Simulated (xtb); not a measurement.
# Geometry relaxation of C2H6B2 (part 1 of 3)

The run: geometry relaxation of C2H6B2, SMILES BB1CC1. Method and program: GFN2-xTB (xtb 6.7.1).

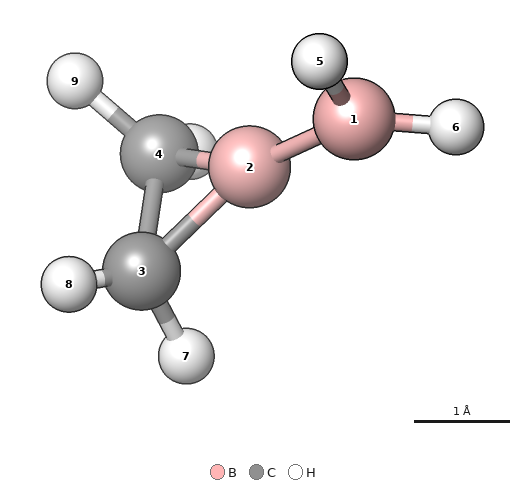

Figure 1. The starting structure (ball-and-stick view, seen at a tilt; atoms are numbered from 1 in the order of the input). Bond lengths as drawn: B–B 1.60 Å, B–C 1.55 to 1.61 Å, B–H 1.08 to 1.16 Å, C–C 1.56 Å and C–H 0.88 to 1.17 Å.

The input (coord)
```
$coord
     -2.714270324584      1.907319474846     -1.628395898851  b
     -0.604372209178      0.305096282821     -0.175990193986  b
      1.315778506054     -2.038409776111     -0.369233587491  c
      1.396866654062     -0.179221625660      1.912724091562  c
     -2.042264817406      3.366433707453     -3.121185050999  h
     -4.716265078274      1.890425323292     -1.206665719619  h
      0.313789022994     -3.824144272099      0.292605193137  h
      2.644539430585     -2.244295437389     -1.335582835841  h
      3.233718241721      1.056904924242      2.063391955479  h
      0.944560706133     -0.490856360872      3.623889994672  h
$end
```

File xtb.inp
```
$opt
   hessian=lindh
$end
```

Run on 1 thread of Intel Xeon @ 2.70GHz, 189 GiB of memory available, shared host.

Run as:
```bash
xtb --chrg 0 --opt tight --input xtb.inp -- coord > run.log
```

The program's output
```
* xtb version 6.7.1
   ID    Z sym.   atoms
    1    5 b      1, 2
    2    6 c      3, 4
    3    1 h      5-10

           -------------------------------------------------
          |                Calculation Setup                |
           -------------------------------------------------

          program call               : xtb --chrg 0 --opt tight --input xtb.inp -- coord
          coordinate file            : coord
          omp threads                :                     1

           -------------------------------------------------
          |                 G F N 2 - x T B                 |
           -------------------------------------------------

      * Hamiltonian:
        H0-scaling (s, p, d)           1.850000    2.230000    2.230000
        zeta-weighting                 0.500000
      * Dispersion:
        s8                             2.700000
        a1                             0.520000
        a2                             5.000000
        s9                             5.000000
      * Repulsion:
        kExp                           1.500000    1.000000
        rExp                           1.000000
      * Coulomb:
        alpha                          2.000000
        third order                    shell-resolved
        anisotropic                    true
        a3                             3.000000
        a5                             4.000000
        cn-shift                       1.200000
        cn-exp                         4.000000
        max-rad                        5.000000

          ...................................................
          :                      SETUP                      :
          :.................................................:
          :  # basis functions                  22          :
          :  # atomic orbitals                  22          :
          :  # shells                           14          :
          :  # electrons                        20          :
          :  max. iterations                   250          :
          :  Hamiltonian                  GFN2-xTB          :
          :  restarted?                      false          :
          :  GBSA solvation                  false          :
          :  PC potential                    false          :
          :  electronic temp.          300.0000000     K    :
          :  accuracy                    1.0000000          :
          :  -> integral cutoff          0.2500000E+02      :
          :  -> integral neglect         0.1000000E-07      :
          :  -> SCF convergence          0.1000000E-05 Eh   :
          :  -> wf. convergence          0.1000000E-03 e    :
          :  Broyden damping             0.4000000          :
          :  net charge                          0          :
          :  unpaired electrons                  0          :
          ...................................................

 iter      E             dE          RMSdq      gap      omega  full diag
   1     -9.6697479 -0.966975E+01  0.101E+01    3.27       0.0  T
   2     -9.8173755 -0.147628E+00  0.723E+00    2.53       1.0  T
   3     -9.8145476  0.282790E-02  0.374E+00    3.42       1.0  T
   4     -9.8845174 -0.699697E-01  0.105E+00    3.45       1.0  T
   5     -9.8908063 -0.628897E-02  0.397E-01    3.40       1.0  T
   6     -9.8912900 -0.483689E-03  0.230E-01    3.47       1.0  T
   7     -9.8915597 -0.269647E-03  0.119E-01    3.41       1.0  T
   8     -9.8916634 -0.103730E-03  0.345E-02    3.43       1.0  T
   9     -9.8916744 -0.109473E-04  0.292E-03    3.43      10.8  T
  10     -9.8916744 -0.101998E-07  0.988E-04    3.43      32.0  T
  11     -9.8916744  0.916622E-08  0.118E-03    3.43      26.8  T
  12     -9.8916744 -0.123967E-07  0.111E-04    3.43     283.8  T

   *** convergence criteria satisfied after 12 iterations ***

         #    Occupation            Energy/Eh            Energy/eV
      -------------------------------------------------------------
         1        2.0000           -0.5906036             -16.0711
       ...           ...                  ...                  ...
         4        2.0000           -0.4853862             -13.2080
         5        2.0000           -0.4797673             -13.0551
         6        2.0000           -0.4301934             -11.7062
         7        2.0000           -0.4206236             -11.4458
         8        2.0000           -0.4157394             -11.3128
         9        2.0000           -0.3735019             -10.1635
        10        2.0000           -0.3688661             -10.0374 (HOMO)
        11                         -0.2429238              -6.6103 (LUMO)
        12                         -0.2208173              -6.0087
        13                         -0.0023553              -0.0641
        14                          0.0902089               2.4547
        15                          0.1469149               3.9978
       ...                                ...                  ...
        22                          0.8339750              22.6936
      -------------------------------------------------------------
                  HL-Gap            0.1259423 Eh            3.4271 eV
             Fermi-level           -0.3058950 Eh           -8.3238 eV

 SCC (total)                   0 d,  0 h,  0 min,  0.006 sec
 SCC setup                      ...        0 min,  0.000 sec (  1.594%)
 Dispersion                     ...        0 min,  0.000 sec (  0.831%)
 classical contributions        ...        0 min,  0.000 sec (  0.454%)
 integral evaluation            ...        0 min,  0.001 sec ( 13.464%)
 iterations                     ...        0 min,  0.003 sec ( 51.460%)
 molecular gradient             ...        0 min,  0.002 sec ( 28.906%)
 printout                       ...        0 min,  0.000 sec (  3.079%)

         :::::::::::::::::::::::::::::::::::::::::::::::::::::
         ::                     SUMMARY                     ::
         :::::::::::::::::::::::::::::::::::::::::::::::::::::
         :: total energy              -9.657263980008 Eh    ::
         :: gradient norm              0.459308128577 Eh/a0 ::
         :: HOMO-LUMO gap              3.427063472126 eV    ::
         ::.................................................::
         :: SCC energy                -9.891670989158 Eh    ::
         :: -> isotropic ES            0.033280831355 Eh    ::
         :: -> anisotropic ES          0.004008903906 Eh    ::
         :: -> anisotropic XC         -0.000196223529 Eh    ::
         :: -> dispersion             -0.003675651299 Eh    ::
         :: repulsion energy           0.234407009150 Eh    ::
         :: add. restraining           0.000000000000 Eh    ::
         :: total charge               0.000000000000 e     ::
         :::::::::::::::::::::::::::::::::::::::::::::::::::::

      -----------------------------------------------------------
     |                   =====================                   |
     |                        A N C O P T                        |
     |                   =====================                   |
     |               Approximate Normal Coordinate               |
     |                Rational Function Optimizer                |
      -----------------------------------------------------------
      -----------------------------------------------------------
     |                   =====================                   |
     |                        A N C O P T                        |
     |                   =====================                   |
     |               Approximate Normal Coordinate               |
     |                Rational Function Optimizer                |
      -----------------------------------------------------------

          ...................................................
          :                      SETUP                      :
          :.................................................:
          :   optimization level             tight          :
          :   max. optcycles                   200          :
          :   ANC micro-cycles                  20          :
          :   degrees of freedom                24          :
          :.................................................:
          :   RF solver                   davidson          :
          :   write xtbopt.log                true          :
          :   linear?                        false          :
          :   energy convergence         0.1000000E-05 Eh   :
          :   grad. convergence          0.8000000E-03 Eh/α :
          :   maxmium RF displ.          1.0000000          :
          :   Hlow (freq-cutoff)         0.1000000E-01      :
          :   Hmax (freq-cutoff)         5.0000000          :
          :   S6 in model hess.         20.0000000          :
          ...................................................

generating ANC from exact Hessian ...
Using Lindh-Hessian (2007)
 Shifting diagonal of input Hessian by    9.9696360798251279E-003
 Lowest  eigenvalues of input Hessian
    0.000000    0.000000    0.000000    0.000000    0.000000    0.000000
    0.010000    0.010502    0.017133    0.028193    0.032644    0.046702
    0.058579    0.069306    0.083156    0.145163    0.152228    0.201555
 Highest eigenvalues
    0.956526    1.006678    1.127900    1.322380    1.595142    1.935308

........................................................................
.............................. CYCLE    1 ..............................
........................................................................

 iter      E             dE          RMSdq      gap      omega  full diag
   1     -9.8916744 -0.989167E+01  0.518E-05    3.43       0.0  T
   2     -9.8916744 -0.164064E-10  0.388E-05    3.43     814.2  T
   3     -9.8916744 -0.145235E-10  0.119E-05    3.43    2650.2  T
     SCC iter.                  ...        0 min,  0.002 sec
     gradient                   ...        0 min,  0.002 sec
 * total energy  :    -9.6572640 Eh     change       -0.4638956E-10 Eh
   gradient norm :     0.4593082 Eh/α   predicted     0.0000000E+00 (-100.00%)
   displ. norm   :     0.2960587 α      lambda       -0.1193013E+00
   maximum displ.:     0.1980859 α      in ANC's #24, #22, #13, ...

........................................................................
.............................. CYCLE    2 ..............................
........................................................................

 iter      E             dE          RMSdq      gap      omega  full diag
   1     -9.8801891 -0.988019E+01  0.634E-01    3.47       0.0  T
   2     -9.8803507 -0.161571E-03  0.374E-01    3.57       1.0  T
   3     -9.8800899  0.260809E-03  0.205E-01    3.44       1.0  T
   4     -9.8804425 -0.352679E-03  0.289E-02    3.53       1.1  T
   5     -9.8804478 -0.525757E-05  0.130E-02    3.52       2.4  T
   6     -9.8804488 -0.958902E-06  0.695E-03    3.52       4.6  T
   7     -9.8804489 -0.158256E-06  0.167E-03    3.52      18.9  T
   8     -9.8804489 -0.163773E-07  0.563E-04    3.52      56.2  T
   9     -9.8804489 -0.248773E-09  0.577E-05    3.52     548.1  T
     SCC iter.                  ...        0 min,  0.002 sec
     gradient                   ...        0 min,  0.002 sec
 * total energy  :    -9.7213879 Eh     change       -0.6412392E-01 Eh
   gradient norm :     0.0893690 Eh/α   predicted    -0.6487909E-01 (   1.18%)
   displ. norm   :     0.2086218 α      lambda       -0.9249526E-02
   maximum displ.:     0.1082594 α      in ANC's #2, #1, #5, ...

........................................................................
.............................. CYCLE    3 ..............................
........................................................................

 iter      E             dE          RMSdq      gap      omega  full diag
   1     -9.8825366 -0.988254E+01  0.651E-01    3.53       0.0  T
   2     -9.8825678 -0.312590E-04  0.400E-01    3.58       1.0  T
   3     -9.8823753  0.192526E-03  0.132E-01    3.50       1.0  T
   4     -9.8825938 -0.218448E-03  0.175E-02    3.57       1.8  T
   5     -9.8825947 -0.906653E-06  0.101E-02    3.56       3.1  T
   6     -9.8825951 -0.477010E-06  0.349E-03    3.56       9.1  T
   7     -9.8825952 -0.507095E-07  0.115E-03    3.56      27.5  T
   8     -9.8825952 -0.845953E-08  0.425E-04    3.56      74.5  T
   9     -9.8825952 -0.125508E-09  0.722E-05    3.56     438.2  T
     SCC iter.                  ...        0 min,  0.002 sec
     gradient                   ...        0 min,  0.002 sec
 * total energy  :    -9.7269593 Eh     change       -0.5571387E-02 Eh
   gradient norm :     0.0267506 Eh/α   predicted    -0.4826046E-02 ( -13.38%)
   displ. norm   :     0.3700355 α      lambda       -0.3845960E-02
   maximum displ.:     0.3158478 α      in ANC's #2, #1, #5, ...

........................................................................
.............................. CYCLE    4 ..............................
........................................................................
```

Timing: the xtb run behind this (10 atoms in its input) took 0.12 s (wall time) on one thread of Intel Xeon at 2.7 GHz. The machine was shared, so the time is rough.
